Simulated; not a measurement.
# Cs: from a guess to a relaxed structure, part 2 of 3

Aim: relax a trial structure of Cs and see where it ends, then test the end with a random kick.

DFT PBE, scalar-relativistic, plane waves, PAW.

### Step 10. Kicked and relaxed without symmetry

Atoms are moved at random (σ = 0.05 Å a coordinate) and the cell is strained at random (σ = 1.5 % a component).

File input.yaml:

```yaml
crystal:
  lattice:
    - [-0.0612055824, -5.068552122, 0.0860121879]
    - [-10.1627008577, -0.1224111649, -0.0038499835]
    - [-0.0038557375, 0.1722814728, -10.1149478897]
  atoms:
    - { symbol: Cs, position: [0.5040390627, 0.7476007184, 0.0061365038] }
    - { symbol: Cs, position: [0.5136052196, 0.7519928381, 0.4976024254] }
    - { symbol: Cs, position: [0.4990261398, 0.2516645097, 0.0001284258] }
    - { symbol: Cs, position: [0.4833295779, 0.2487419338, 0.4961326449] }
basis:
  ecutwfc: 420
kpoints:
  mp_grid: { grid: [4, 2, 2] }
hamiltonian:
  xc: pbe
scf:
  occupations: { method: gaussian, width: 0.2 }
  lower_state_search: "off"
output:
  forces: true
  stress: true
  eigenvalues: true
relax:
  adjacent_minimum: "off"
  f_tol: 0.025
  max_steps: 60
  cell: { stress_tol: 0.25 }
```

Run with:

```sh
$ dft run input.yaml --threads 1 --pin off --max-ram 2560MiB --backend cpu --events-out ev --progress --plain --runs-dir out
```

Standard output:

```text
Warning: RAYON_NUM_THREADS=1 ignored (pool sized by the plan → 1); use --threads N
Engine: dft, x86_64-unknown-linux-gnu
Pseudopotentials: kind: paw
Pseudopotential: Cs, paw, valence charge 9, recommended cutoff 420 eV (normal), Cs.paw
Functional definition: PBE
  parameter kappa = 0.804
  parameter beta = 0.06672455060314922
  exchange = pbe_x(kappa = kappa, mu = beta*pi^2/3)
  correlation = pbe_c(beta = beta)
Crystal: 4 atoms, lattice volume = 520.796 Å³
Basis set: ecut = 420 eV, 10163 PW (Γ), exchange–correlation on 72×144×144 points (8 copies of the dense FFT grid, shifted against one another)
Bands: 22, of which v1, the nominal top of the filled ones, is band 18 counted from 1 (17 counted from 0)
Symmetry: 1 space group operations
Space group: P1 (ITA 1), of the structure as read, at distance tolerance 8.0e-5 Å
k-points: 12 of 16 (time reversal used)
Non-local potential: Cs, projectors of the file, l = 0: 3, l = 1: 2, l = 2: 2, l = 3: 2
PAW form: soft (Blöchl's): semilocal exchange-correlation on the pseudo side does not see the compensation charge
PAW one-centre angular grid: Cs, 194 points (default); XC on 64 Gauss nodes
Initial density: superposition of atomic densities (neutral atoms: chi_scale 0, normalization atom), corrected by the library's trained network
Initial wavefunctions: pseudopotential atomic-orbital guess
Functional: x = pbe(κ = 0.804, μ = 0.2195149727645171), c = pbe(β = 0.06672455060314922)
SCF iter   1: F=—  HF=-22682.756124 eV  |F-HF|=—  |Δ(HF+E_count)|=         —  Δρ=3.44e-4  dr2=7.54e-4  ethr=1.77e-3  ⟨swp⟩=8.5  Hψ=2944  notcnv=0
automatic band count: the SCF goes on with 26 bands, as 22 were too few: the levels above may hold too much charge
preconditioner: auto → Resta (q_TF=auto, 1.748 Å⁻¹)  ε∞=4.9  [insulator: Δε(μ)=0.494 eV  Ē_g=1.656 eV  σ=0.200 eV  W_gap=0.86  n_scr=42 (ndim 8)  ℏωp=3.3 eV  f_vac=0.000  D(μ)=3.49/eV (n_scr^D=8)  ε∞_Penn≈4.9]
SCF iter   2: F=—  HF=-22682.757598 eV  |F-HF|=—  |Δ(HF+E_count)|=   1.47e-3  Δρ=2.19e-4  dr2=4.16e-4  ethr=2.10e-6  ⟨swp⟩=3.3  Hψ=796  notcnv=0
SCF iter   3: F=—  HF=-22682.758700 eV  |F-HF|=—  |Δ(HF+E_count)|=   1.10e-3  Δρ=6.34e-5  dr2=3.98e-5  ethr=1.16e-6  ⟨swp⟩=2.0  Hψ=504  notcnv=0
SCF iter   4: F=—  HF=-22682.758811 eV  |F-HF|=—  |Δ(HF+E_count)|=   1.11e-4  Δρ=2.37e-5  dr2=5.82e-6  ethr=1.11e-7  ⟨swp⟩=2.1  Hψ=539  notcnv=0
SCF iter   5: F=—  HF=-22682.758815 eV  |F-HF|=—  |Δ(HF+E_count)|=   4.16e-6  Δρ=7.26e-6  dr2=6.97e-7  ethr=1.62e-8  ⟨swp⟩=2.9  Hψ=586  notcnv=0
SCF iter   6: F=-22682.758816 eV  HF=-22682.758816 eV  |F-HF|=2.13e-8  |Δ(HF+E_count)|=   2.96e-7  Δρ=3.54e-6  dr2=8.95e-8  ethr=2.78e-10  ⟨swp⟩=8.1  Hψ=1813  notcnv=0
SCF 1 converged in 6 iterations: F = -22682.758816 eV  dr2 = 8.95e-8
relax step   1: F+E_penalty+E_count = -22682.75881564 eV  Δ(F+E_penalty+E_count) = +0.000e0 eV  max|allowed force component| = 2.887e-2 eV/Å  Δτ_max = 0.0000 Å  P = -0.035 GPa  Ω = 520.796 Å³  (6 SCF iters, dr2 threshold 1.00e-7 eV, accepted)
Crystal: 4 atoms, lattice volume = 519.793 Å³
Basis set: ecut = 420 eV, 10139 PW (Γ), exchange–correlation on 72×144×144 points (8 copies of the dense FFT grid, shifted against one another)
Bands: 26, of which v1, the nominal top of the filled ones, is band 18 counted from 1 (17 counted from 0)
Initial density: handed on by an earlier stage of this run
Initial wavefunctions: those handed on with the density
iter 1 solved again at ethr=8.75e-8 eV; its pass at ethr=3.10e-3 eV (dr2=3.15e-5 eV) is discarded
SCF iter   1: F=—  HF=-22682.759848 eV  |F-HF|=—  |Δ(HF+E_count)|=         —  Δρ=2.46e-5  dr2=9.34e-6  ethr=8.75e-8  ⟨swp⟩=6.0  Hψ=2101  notcnv=0
preconditioner: auto → Resta (q_TF=auto, 1.748 Å⁻¹)  ε∞=4.9  [insulator: Δε(μ)=0.497 eV  Ē_g=1.658 eV  σ=0.200 eV  W_gap=0.86  n_scr=42 (ndim 8)  ℏωp=3.3 eV  f_vac=0.000  D(μ)=3.46/eV (n_scr^D=8)  ε∞_Penn≈4.9]
SCF iter   2: F=—  HF=-22682.759850 eV  |F-HF|=—  |Δ(HF+E_count)|=   2.31e-6  Δρ=1.19e-5  dr2=2.77e-6  ethr=2.59e-8  ⟨swp⟩=2.1  Hψ=464  notcnv=0
SCF iter   3: F=—  HF=-22682.759851 eV  |F-HF|=—  |Δ(HF+E_count)|=   8.32e-7  Δρ=3.43e-6  dr2=1.96e-7  ethr=7.69e-9  ⟨swp⟩=2.1  Hψ=474  notcnv=0
SCF iter   4: F=-22682.759851 eV  HF=-22682.759851 eV  |F-HF|=5.46e-9  |Δ(HF+E_count)|=   1.48e-7  Δρ=6.40e-7  dr2=5.04e-9  ethr=1.45e-10  ⟨swp⟩=5.3  Hψ=1118  notcnv=0
SCF 2 converged in 4 iterations: F = -22682.759851 eV  dr2 = 5.04e-9
relax step   2: F+E_penalty+E_count = -22682.75985129 eV  Δ(F+E_penalty+E_count) = -1.036e-3 eV  max|allowed force component| = 2.603e-2 eV/Å  Δτ_max = 0.0144 Å  P = -0.033 GPa  Ω = 519.793 Å³  energy of the carried Pulay correction = +5.382e-7 eV  (4 SCF iters, dr2 threshold 5.21e-8 eV, accepted)
Crystal: 4 atoms, lattice volume = 508.427 Å³
Basis set: ecut = 420 eV, 9949 PW (Γ), exchange–correlation on 72×144×144 points (8 copies of the dense FFT grid, shifted against one another)
iter 1 solved again at ethr=5.35e-6 eV; its pass at ethr=3.10e-3 eV (dr2=1.93e-3 eV) is discarded
SCF iter   1: F=—  HF=-22682.772892 eV  |F-HF|=—  |Δ(HF+E_count)|=         —  Δρ=3.11e-4  dr2=1.47e-3  ethr=5.35e-6  ⟨swp⟩=4.7  Hψ=2501  notcnv=0
preconditioner: auto → Resta (q_TF=auto, 1.755 Å⁻¹)  ε∞=4.9  [insulator: Δε(μ)=0.454 eV  Ē_g=1.664 eV  σ=0.200 eV  W_gap=0.79  n_scr=42 (ndim 8)  ℏωp=3.3 eV  f_vac=0.000  D(μ)=3.46/eV (n_scr^D=8)  ε∞_Penn≈4.9]
SCF iter   2: F=—  HF=-22682.772796 eV  |F-HF|=—  |Δ(HF+E_count)|=   9.54e-5  Δρ=1.49e-4  dr2=4.29e-4  ethr=4.08e-6  ⟨swp⟩=2.1  Hψ=442  notcnv=0
SCF iter   3: F=—  HF=-22682.772888 eV  |F-HF|=—  |Δ(HF+E_count)|=   9.20e-5  Δρ=4.46e-5  dr2=3.08e-5  ethr=1.19e-6  ⟨swp⟩=2.0  Hψ=468  notcnv=0
SCF iter   4: F=—  HF=-22682.772988 eV  |F-HF|=—  |Δ(HF+E_count)|=   9.98e-5  Δρ=7.39e-6  dr2=6.23e-7  ethr=8.57e-8  ⟨swp⟩=2.6  Hψ=534  notcnv=0
SCF iter   5: F=-22682.772989 eV  HF=-22682.772989 eV  |F-HF|=4.59e-8  |Δ(HF+E_count)|=   8.00e-7  Δρ=1.95e-6  dr2=4.02e-8  ethr=1.18e-10  ⟨swp⟩=7.5  Hψ=1920  notcnv=0
SCF 3 converged in 5 iterations: F = -22682.772989 eV  dr2 = 4.02e-8
relax step   3: F+E_penalty+E_count = -22682.77298882 eV  Δ(F+E_penalty+E_count) = -1.314e-2 eV  max|allowed force component| = 3.540e-2 eV/Å  Δτ_max = 0.1951 Å  P = -0.008 GPa  Ω = 508.427 Å³  energy of the carried Pulay correction = +6.710e-6 eV  (5 SCF iters, dr2 threshold 4.23e-8 eV, accepted)
[... from here on, the SCF cycles and remarks between the steps are left out ...]
relax step   4: F+E_penalty+E_count = -22682.79095928 eV  Δ(F+E_penalty+E_count) = -1.797e-2 eV  max|allowed force component| = 5.515e-2 eV/Å  Δτ_max = 0.1958 Å  P = +0.008 GPa  Ω = 500.492 Å³  energy of the carried Pulay correction = +1.110e-5 eV  (5 SCF iters, dr2 threshold 7.83e-8 eV, accepted)
relax step   5: F+E_penalty+E_count = -22682.81499344 eV  Δ(F+E_penalty+E_count) = -2.403e-2 eV  max|allowed force component| = 6.803e-2 eV/Å  Δτ_max = 0.1950 Å  P = +0.019 GPa  Ω = 494.321 Å³  energy of the carried Pulay correction = +1.456e-5 eV  (5 SCF iters, dr2 threshold 1.90e-7 eV, accepted)
relax step   6: F+E_penalty+E_count = -22682.84386691 eV  Δ(F+E_penalty+E_count) = -2.887e-2 eV  max|allowed force component| = 7.191e-2 eV/Å  Δτ_max = 0.2000 Å  P = +0.027 GPa  Ω = 488.711 Å³  energy of the carried Pulay correction = +1.775e-5 eV  (5 SCF iters, dr2 threshold 2.89e-7 eV, accepted)
relax step   7: F+E_penalty+E_count = -22682.87445313 eV  Δ(F+E_penalty+E_count) = -3.059e-2 eV  max|allowed force component| = 6.595e-2 eV/Å  Δτ_max = 0.1984 Å  P = +0.033 GPa  Ω = 483.509 Å³  energy of the carried Pulay correction = +2.073e-5 eV  (5 SCF iters, dr2 threshold 3.23e-7 eV, accepted)
relax step   8: F+E_penalty+E_count = -22682.91299012 eV  Δ(F+E_penalty+E_count) = -3.854e-2 eV  max|allowed force component| = 5.387e-2 eV/Å  Δτ_max = 0.1962 Å  P = +0.020 GPa  Ω = 482.652 Å³  energy of the carried Pulay correction = +2.123e-5 eV  (6 SCF iters, dr2 threshold 2.72e-7 eV, accepted)
relax step   9: F+E_penalty+E_count = -22682.95402025 eV  Δ(F+E_penalty+E_count) = -4.103e-2 eV  max|allowed force component| = 5.274e-2 eV/Å  Δτ_max = 0.1960 Å  P = +0.000 GPa  Ω = 483.301 Å³  energy of the carried Pulay correction = +2.085e-5 eV  (6 SCF iters, dr2 threshold 1.81e-7 eV, accepted)
relax step  10: F+E_penalty+E_count = -22683.00108714 eV  Δ(F+E_penalty+E_count) = -4.707e-2 eV  max|allowed force component| = 6.268e-2 eV/Å  Δτ_max = 0.1904 Å  P = -0.025 GPa  Ω = 484.544 Å³  energy of the carried Pulay correction = +2.013e-5 eV  (6 SCF iters, dr2 threshold 1.74e-7 eV, accepted)
relax step  11: F+E_penalty+E_count = -22683.04306791 eV  Δ(F+E_penalty+E_count) = -4.198e-2 eV  max|allowed force component| = 6.168e-2 eV/Å  Δτ_max = 0.1931 Å  P = -0.043 GPa  Ω = 484.974 Å³  energy of the carried Pulay correction = +1.989e-5 eV  (6 SCF iters, dr2 threshold 2.46e-7 eV, accepted)
relax step  12: F+E_penalty+E_count = -22683.08097473 eV  Δ(F+E_penalty+E_count) = -3.791e-2 eV  max|allowed force component| = 5.055e-2 eV/Å  Δτ_max = 0.1943 Å  P = -0.052 GPa  Ω = 483.550 Å³  energy of the carried Pulay correction = +2.071e-5 eV  (6 SCF iters, dr2 threshold 2.38e-7 eV, accepted)
relax step  13: F+E_penalty+E_count = -22683.11292349 eV  Δ(F+E_penalty+E_count) = -3.195e-2 eV  max|allowed force component| = 3.167e-2 eV/Å  Δτ_max = 0.1944 Å  P = -0.050 GPa  Ω = 480.271 Å³  energy of the carried Pulay correction = +2.260e-5 eV  (6 SCF iters, dr2 threshold 1.60e-7 eV, accepted)
relax step  14: F+E_penalty+E_count = -22683.14518100 eV  Δ(F+E_penalty+E_count) = -3.226e-2 eV  max|allowed force component| = 1.520e-2 eV/Å  Δτ_max = 0.2000 Å  P = -0.005 GPa  Ω = 467.370 Å³  energy of the carried Pulay correction = +3.019e-5 eV  (6 SCF iters, dr2 threshold 6.27e-8 eV, accepted)
relax step  15: F+E_penalty+E_count = -22683.15544285 eV  Δ(F+E_penalty+E_count) = -1.026e-2 eV  max|allowed force component| = 9.810e-3 eV/Å  Δτ_max = 0.1947 Å  P = +0.039 GPa  Ω = 458.471 Å³  energy of the carried Pulay correction = +3.554e-5 eV  (8 SCF iters, accepted)
relax step  16: F+E_penalty+E_count = -22683.15840832 eV  Δ(F+E_penalty+E_count) = -2.965e-3 eV  max|allowed force component| = 1.279e-2 eV/Å  Δτ_max = 0.0880 Å  P = +0.014 GPa  Ω = 463.905 Å³  energy of the carried Pulay correction = +3.226e-5 eV  (8 SCF iters, accepted)
relax step  17: F+E_penalty+E_count = -22683.16237591 eV  Δ(F+E_penalty+E_count) = -3.968e-3 eV  max|allowed force component| = 1.576e-2 eV/Å  Δτ_max = 0.1953 Å  P = -0.030 GPa  Ω = 474.445 Å³  energy of the carried Pulay correction = +2.601e-5 eV  (8 SCF iters, accepted)
Basis set: ecut = 420 eV, 9259 PW (Γ), exchange–correlation on 80×128×128 points (8 copies of the dense FFT grid, shifted against one another)
Initial wavefunctions: pseudopotential atomic-orbital guess (no wavefunctions were taken with the density)
iter 1 solved again at ethr=6.51e-8 eV; its pass at ethr=3.10e-3 eV (dr2=2.34e-5 eV) is discarded
SCF iter   1: F=—  HF=-22683.162374 eV  |F-HF|=—  |Δ(HF+E_count)|=         —  Δρ=2.52e-5  dr2=2.99e-7  ethr=6.51e-8  ⟨swp⟩=7.5  Hψ=2949  notcnv=0
preconditioner: auto → Kerker (q_TF=auto, 1.775 Å⁻¹)  [metal: Δε(μ)=0.006 eV  Ē_g=1.668 eV  σ=0.200 eV  W_gap=0.02  n_scr=42 (ndim 8)  ℏωp=3.4 eV  f_vac=0.000  D(μ)=3.89/eV (n_scr^D=10)]
SCF iter   2: F=—  HF=-22683.162440 eV  |F-HF|=—  |Δ(HF+E_count)|=   6.57e-5  Δρ=1.32e-5  dr2=8.28e-8  ethr=8.32e-10  ⟨swp⟩=2.2  Hψ=481  notcnv=0
SCF iter   3: F=-22683.162441 eV  HF=-22683.162441 eV  |F-HF|=2.87e-10  |Δ(HF+E_count)|=   8.09e-7  Δρ=2.90e-7  dr2=5.09e-10  ethr=2.78e-12  ⟨swp⟩=5.0  Hψ=1480  notcnv=0
SCF 18 converged in 3 iterations: F = -22683.162441 eV  dr2 = 5.09e-10
relax step  18: F+E_penalty+E_count = -22683.16244060 eV  Δ(F+E_penalty+E_count) = -6.468e-5 eV  max|allowed force component| = 1.576e-2 eV/Å  Δτ_max = 0.0000 Å  P = -0.028 GPa  Ω = 474.445 Å³  stress off target by 6.10e-2 GPa  SCF on the basis re-selected at this cell (its energy is not comparable with the rows above)  (3 SCF iters)
basis re-selected at this cell: Δ(F+E_penalty+E_count) = -6.468e-5 eV, ΔP = +0.001 GPa vs the last step (what re-selecting the basis moved, of the pressure what is left beyond the Pulay correction that the steps carried, after the strain that the cell walked since its last selection, with what the two solves' SCF thresholds leave and, on support functions, any second-order correction that the steps lacked; it is no measure of the basis error at this ecutwfc). The dense FFT grid was sized anew with the basis: this SCF ran on 40×64×64 points, the steps before it on 36×72×72, so part of this shift can come from that change (see relax.cell in the input reference). This SCF's stress stands 6.10e-2 GPa from its target on what of the cell is left free (relax.cell.stress_tol is 2.50e-1 GPa) and its largest allowed force component is 1.58e-2 eV/Å (relax.f_tol is 2.50e-2 eV/Å): within both
SCF converged after 3 iterations
Free energy (F): -22683.162441 eV
Harris-Foulkes:  -22683.162441 eV  (|F-HF|=2.87e-10)
Internal energy: -22683.084607 eV  (E = F + TS)
E sigma→0 (E₀):  -22683.123524 eV
Entropy (-TS):   -0.077834 eV (-19.458 meV/atom)
Fermi energy:    2.102950 eV
--- Per-component energies (eV) ---
  E_band       = -373.717969
  E_kinetic    = 562.662693
  E_local      = -1598.354492  (includes V_loc(G=0)·N_el)
  E_nonlocal   = 120.864129
  E_hartree    = 561.146754
  E_xc         = -691.309799
  E_vxc        = -497.901919  (∫ρ·V_xc dr)
  E_paw        = -20267.033027  (= ΣΔE_a)
  E_vpaw       = -83.282220  (= ΣTr[D̂ρ^β])
  E_aug_tail   = -0.000005  (compensation charges beyond the density's cutoff)
  E_ewald      = -1371.060859
  E_smearing   = -0.077834  (= −TS)
  E_closure    = 0.000000  (closes the sum)
  Σ components = -22683.162441   (vs F -22683.162441, Δ=0.00e0)
--- Forces (eV/Å), atoms counted from 1 ---
  atom   1  Cs    -0.00738089    -0.00340408     0.00050720
  atom   2  Cs    -0.00290503     0.00263899     0.00137279
  atom   3  Cs     0.00169240     0.00209063     0.01388142
  atom   4  Cs     0.00859350    -0.00132557    -0.01576141
  max |Σ_I F_I| component: 2.93e-8 eV/Å
--- Stress (GPa, compression-positive) ---
       -0.033861      -0.011020      -0.006450
       -0.011020      -0.002207       0.026618
       -0.006450       0.026618      -0.048894
  P = ⅓ Tr σ = -0.0283 GPa (-0.283 kbar)
--- Band table (eV; the first three rows and the last of 12) ---
  k-point 0: bands = ["-21.7677", "-21.7630", "-21.7616", "-21.7595", "-8.6384", "-8.6327", "-8.6139", "-8.5850", "-8.5676", "-8.5439", "-8.5408", "-8.5393", "-8.5305", "-8.5215", "-8.5169", "-8.5162", "0.4517", "2.0728", "2.1070", "2.4694", "2.8251", "2.8841", "3.0699", "3.7612", "4.1210", "4.3313"]
  k-point 1: bands = ["-21.7659", "-21.7642", "-21.7618", "-21.7598", "-8.6170", "-8.6152", "-8.5847", "-8.5805", "-8.5681", "-8.5645", "-8.5549", "-8.5528", "-8.5318", "-8.5293", "-8.5269", "-8.5238", "0.9931", "1.0073", "2.6217", "2.6333", "2.8196", "2.8246", "3.5313", "3.5639", "4.0363", "4.0664"]
  k-point 2: bands = ["-21.7654", "-21.7650", "-21.7610", "-21.7603", "-8.6373", "-8.6363", "-8.5800", "-8.5772", "-8.5571", "-8.5564", "-8.5487", "-8.5467", "-8.5315", "-8.5305", "-8.5235", "-8.5233", "1.0408", "1.0495", "2.2988", "2.3147", "2.9945", "3.0228", "3.7034", "3.7269", "3.7697", "3.7832"]
  k-point 11: bands = ["-21.7631", "-21.7622", "-21.7608", "-21.7596", "-8.6385", "-8.6371", "-8.6353", "-8.6336", "-8.5569", "-8.5537", "-8.5509", "-8.5491", "-8.5477", "-8.5447", "-8.5423", "-8.5419", "2.2226", "2.2402", "2.2879", "2.3200", "2.9431", "2.9725", "2.9771", "3.0306", "3.7281", "3.7372"]
--- Relaxed structure (17 steps of the walk, 17 accepted, 1 SCFs on fresh bases) ---
  F+E_penalty+E_count = -22683.16244060 eV   max|allowed force component| = 1.576e-2 eV/Å   (the final SCF, on the basis selected at the relaxed cell)
  cell:  # Å, volume = 474.4449 Å³
    - [-0.02923898118917299, -5.569478222087898, 0.07617205836270503]
    - [-9.021923571357322, -0.0847613463329662, -0.03707978320314103]
    - [-0.03749914859363526, 0.1814654215086604, -9.445286810968062]
  atoms:
    - { symbol: Cs, position: [0.2564437448725749, 0.7471636912187283, 0.08038573100641604] }
    - { symbol: Cs, position: [0.762186135107078, 0.7510307043336961, 0.5806571777757233] }
    - { symbol: Cs, position: [0.7401642227194816, 0.24861529639844418, -0.0776858125240901] }
    - { symbol: Cs, position: [0.24120589730086586, 0.2531903080491311, 0.41664290364195083] }
```

Run time: 3.9 min. Hardware: 1 thread of Intel Xeon Platinum 8259CL at 2.50GHz (Skylake/Cascade Lake), shared host; peak memory 0.62 GiB.

The steps of the relaxation:

| step | energy from step 1 (eV/cell) | largest force component (eV/Å) | pressure (GPa) | volume (Å³) |
| --- | --- | --- | --- | --- |
| 1 | 0.0000 | 0.0289 | -0.03 | 520.80 |
| 2 | -0.0010 | 0.0260 | -0.03 | 519.79 |
| 3 | -0.0142 | 0.0354 | -0.01 | 508.43 |
| 4 | -0.0321 | 0.0552 | 0.01 | 500.49 |
| 5 | -0.0562 | 0.0680 | 0.02 | 494.32 |
| 6 | -0.0851 | 0.0719 | 0.03 | 488.71 |
| 7 | -0.1156 | 0.0659 | 0.03 | 483.51 |
| 8 | -0.1542 | 0.0539 | 0.02 | 482.65 |
| 9 | -0.1952 | 0.0527 | 0.00 | 483.30 |
| 10 | -0.2423 | 0.0627 | -0.02 | 484.54 |
| 11 | -0.2843 | 0.0617 | -0.04 | 484.97 |
| 12 | -0.3222 | 0.0506 | -0.05 | 483.55 |
| 13 | -0.3541 | 0.0317 | -0.05 | 480.27 |
| 14 | -0.3864 | 0.0152 | 0.00 | 467.37 |
| 15 | -0.3966 | 0.0098 | 0.04 | 458.47 |
| 16 | -0.3996 | 0.0128 | 0.01 | 463.90 |
| 17 | -0.4036 | 0.0158 | -0.03 | 474.44 |
| 18 | -0.4036 | 0.0158 | -0.03 | 474.44 |

Step 1 is the start. Step 18 repeats the geometry before it on a plane-wave basis chosen anew for that cell, so its energy need not be comparable with the rows above.

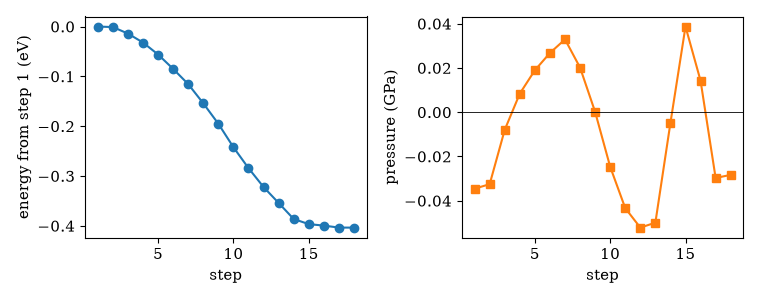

Energy and pressure along the relaxation.

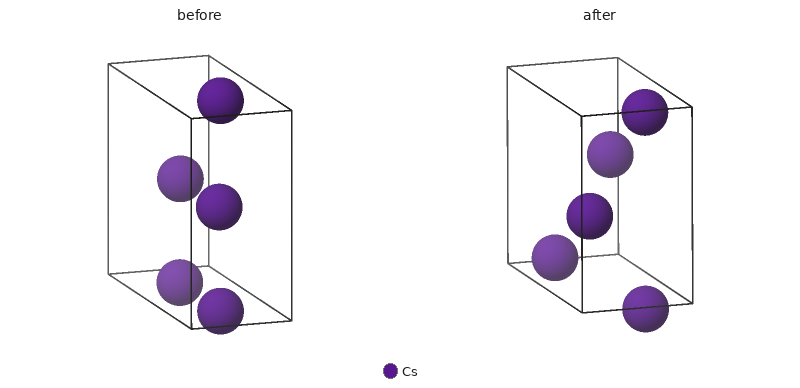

Before and after, at one scale.

|  | before | after | change |
| --- | --- | --- | --- |
| a (Å) | 5.070 | 5.570 | +9.9 % |
| b (Å) | 10.163 | 9.022 | -11.2 % |
| c (Å) | 10.116 | 9.447 | -6.6 % |
| α (°) | 89.97 | 89.55 | -0.5 % |
| β (°) | 91.95 | 91.88 | -0.1 % |
| γ (°) | 88.62 | 89.16 | +0.6 % |
| volume (Å³/atom) | 130.20 | 118.61 | -8.9 % |
| shortest distance (Å) | 4.971 | 5.362 | +7.9 % |
| space group (0.01 Å) | P1 | P1 | same |

Against the unmoved cell on the same mesh the energy changed by -99.7 meV/atom and the volume by -7.5 %. At a tolerance of 0.1 Å, which suits this loose relaxation, its space group is P-1. The end is relaxed again on a finer mesh, to see whether the gain is real. In a metal a coarse mesh leaves noise of tens of meV/atom between unlike cells.

[end of part 2 of 3]
